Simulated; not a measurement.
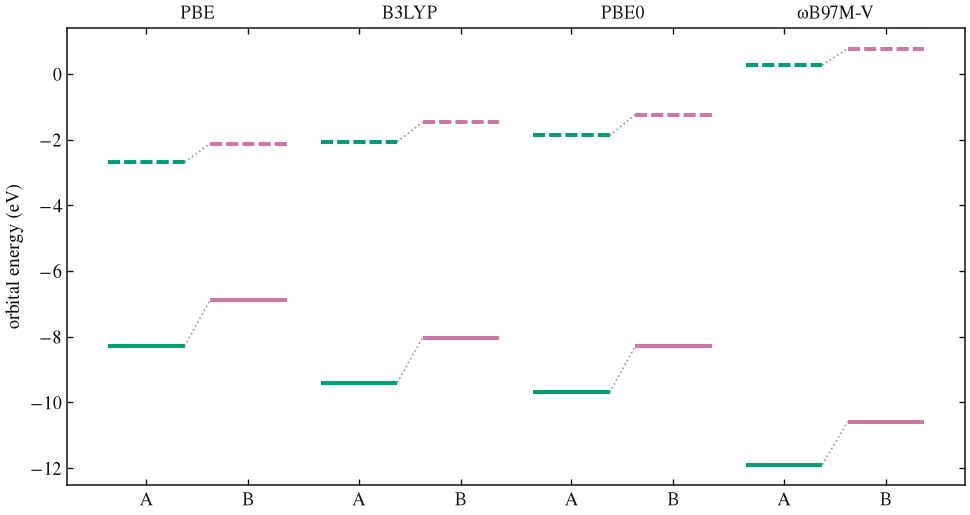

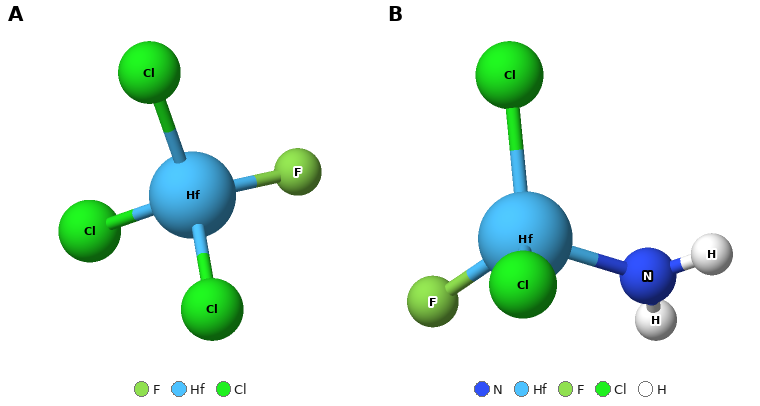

One change: A, HfCl₃F (SMILES [F][Hf]([Cl])([Cl])[Cl]), becomes B, HfNH₂Cl₂F (SMILES [NH2][Hf]([F])([Cl])[Cl]). Cl on Hf is replaced by NH₂. HOMO (solid) and LUMO (dashed) computed in def2-TZVPP at PBE0-D4/def2-TZVP geometries, both minima by their frequencies, gas phase. Empty levels above zero depend strongly on the basis.

Q: What does the change do to HOMO and LUMO?

A: PBE: the HOMO rises by 1.41 eV, the LUMO rises by 0.56 eV, and the separation goes from 5.61 to 4.76 eV. B3LYP: the HOMO rises by 1.38 eV, the LUMO rises by 0.61 eV, and the separation goes from 7.33 to 6.56 eV. PBE0: the HOMO rises by 1.41 eV, the LUMO rises by 0.63 eV, and the separation goes from 7.83 to 7.05 eV. ωB97M-V: the HOMO rises by 1.31 eV, the LUMO rises by 0.51 eV, and the separation goes from 12.16 to 11.36 eV.

Q: Do the functionals agree on the effect?

A: They agree on the direction for both levels; the HOMO shift lies between 1.31 and 1.41 eV and the LUMO shift between 0.51 and 0.63 eV, while the separations themselves differ by up to 6.6 eV between functionals.

Caveats: core potentials past krypton; spin-orbit coupling is left out, and with Hf it can shift these values.
